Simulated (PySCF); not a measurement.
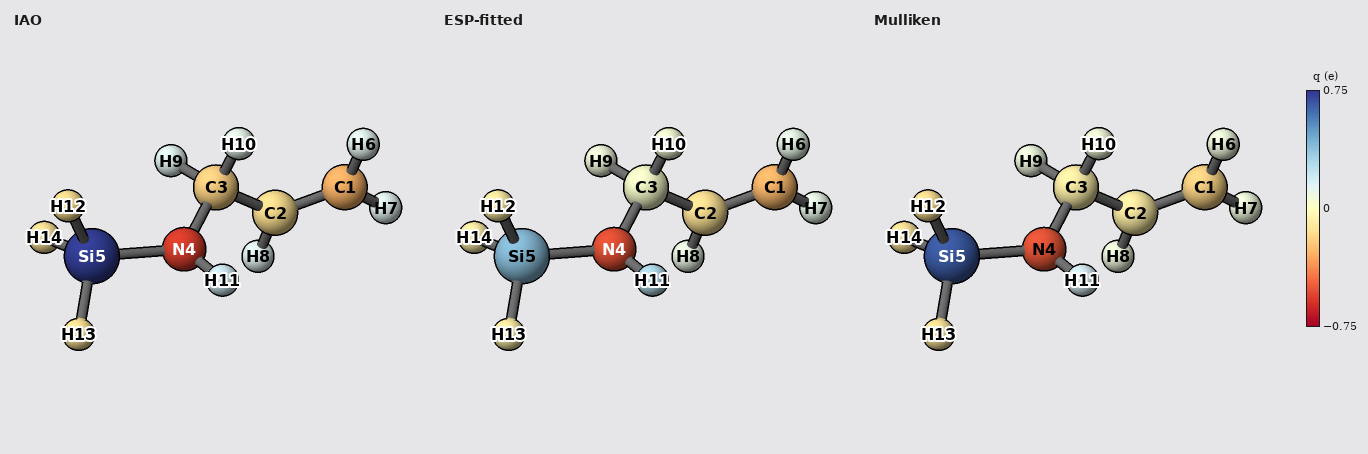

Atomic charges of one calculation by 3 schemes, on one colour scale. The geometry was computed by an optimisation with PBE0-D3(BJ)/def2-SVP. No frequency run is at hand to confirm it as a minimum. Level of theory: PBE0/STO-3G (PySCF 2.14.0).

Question. Which scheme gives the most polar picture (largest mean size of the charges)?

Answer. The IAO charges are the largest in size here, and the ESP-fitted charges the smallest.

Question. On which atom do the schemes disagree most?

Answer. On Si5 (from 0.39 to 0.73 e).

List the charges (e), one line for each set of equivalent atoms.

```
atom    IAO  ESP-fitted  Mulliken
  C1  −0.27       −0.26     −0.18
  C2  −0.14       −0.13     −0.08
  C3  −0.18        0.03     −0.07
  N4  −0.56       −0.51     −0.50
 Si5   0.73        0.39      0.65
  H6   0.13        0.11      0.08
  H7   0.13        0.11      0.08
  H8   0.13        0.10      0.08
  H9   0.13        0.07      0.08
 H10   0.11        0.06      0.07
 H11   0.19        0.27      0.17
 H12  −0.14       −0.08     −0.14
 H13  −0.13       −0.08     −0.12
 H14  −0.13       −0.07     −0.12
```

Time and hardware: the PBE0/STO-3G NMR shielding run behind this (14 atoms in its input) took 2.4 s of wall time on one thread of Arm Neoverse V2, with a peak memory of 0.41 GiB. The host was shared with other jobs, which can slow a run.
